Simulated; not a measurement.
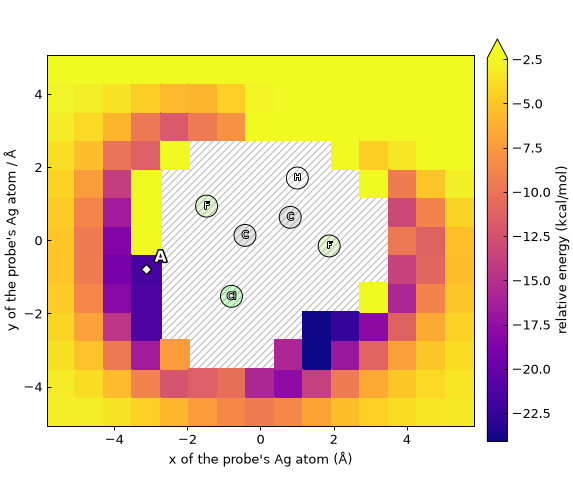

C₂HClF₂ (SMILES FC=C(F)Cl) with the probe Ag+. The probe is moved over the molecule's main plane. First axis: x of the probe's Ag atom. Second axis: y of the probe's Ag atom. Nothing is relaxed (molecule and probe rigid). Grid: 15 × 13 points. At 51 points there is no value (left out of the scan, as a rule where atoms come close). Points are written as (first, second). Energies are in kcal/mol, from molecule and probe far apart, each relaxed in its own basis (no counterpoise correction). Energies and slopes of some neighbouring points disagree (a jump in structure or state, or too coarse a mesh). Theory: RKS PBE0-D4/def2-SVP.

The picture shows one coloured cell a grid point, labelled circles for the molecule's atoms, projected on the plane, one colour for all values above the top of the scale, hatched blanks where no value was computed, the point A.

Which way does the force act at A, and how strong is it?

Answer. A, at (−3.12 Å, −0.78 Å), is not a stationary point. The computed force is 1.5 eV/Å in the plane, pointing left in the picture (components −1.5 and −0.2 eV/Å).

The run behind this (7 atoms in its input) needed 22 min of wall time on one thread of Arm Neoverse V2. Command: `dft run input.yaml --threads 1 --pin off --max-ram 2560MiB --backend cpu --events-out ev --progress --plain --runs-dir out`. The host was shared, so the time is rough. The program was a development build.
